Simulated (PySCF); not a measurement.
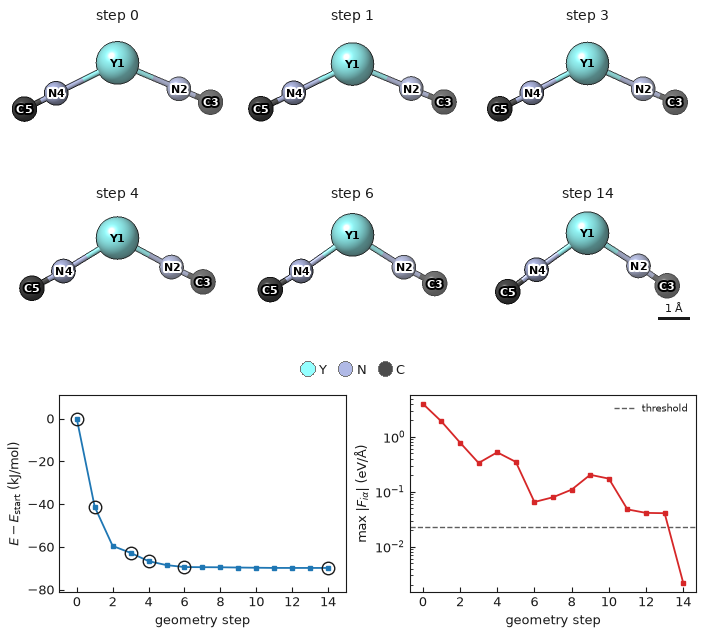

Frames of a relaxation of YC$_{2}$N$_{2}$ (charge +1), marked on the history of the run. Style: ball-and-stick. Shown from a free direction.

These are results of RKS PBE0, Y def2-SVP with ECP28, N def2-SVP, C def2-SVP; non-relativistic Hamiltonian with scalar-relativistic core potentials; density fitting (PySCF 2.14.0), not measurements. (symmetry kept (C2v))

What happens along the run?

Answer. After 14 geometry steps the energy has fallen by 69.8 kJ/mol. The largest force component goes from 4 to 0.0022 eV/Å. The largest moves after the best rigid fit, 0.48 Å, are those of C3 and C5. By element the largest moves are C 0.48 Å, N 0.36 Å, Y 0.25 Å. Some distances before and after: Y1–N2 2.288 → 2.080 Å, N2–C3 1.180 → 1.198 Å. Among the angles between lasting bonds that change: N2–Y1–N4 131.8° → 113.0°. Cost: 24 s on 2 threads of Arm Neoverse V2 (shared host), peak memory 0.57 GiB. From step 0 to 1: N atoms move most (0.09 Å), energy −41.2 kJ/mol. From step 1 to 3: C atoms move most (0.13 Å), energy −21.5 kJ/mol. From step 3 to 4: Y1 moves most (0.12 Å), energy −3.87 kJ/mol. From step 4 to 6: C atoms move most (0.12 Å), energy −2.77 kJ/mol. From step 6 to 14: C atoms move most (0.11 Å), energy −0.42 kJ/mol.

```csv
step,"E − E(0), kJ/mol","largest force component, eV/Å"
0,0.00,4.0383
1,-41.25,1.9193
2,-59.53,0.7913
3,-62.77,0.3357
4,-66.64,0.5251
5,-68.50,0.3510
6,-69.41,0.0652
7,-69.47,0.0797
8,-69.51,0.1095
9,-69.63,0.2044
10,-69.73,0.1739
11,-69.81,0.0478
12,-69.82,0.0413
13,-69.82,0.0408
14,-69.82,0.0022
```
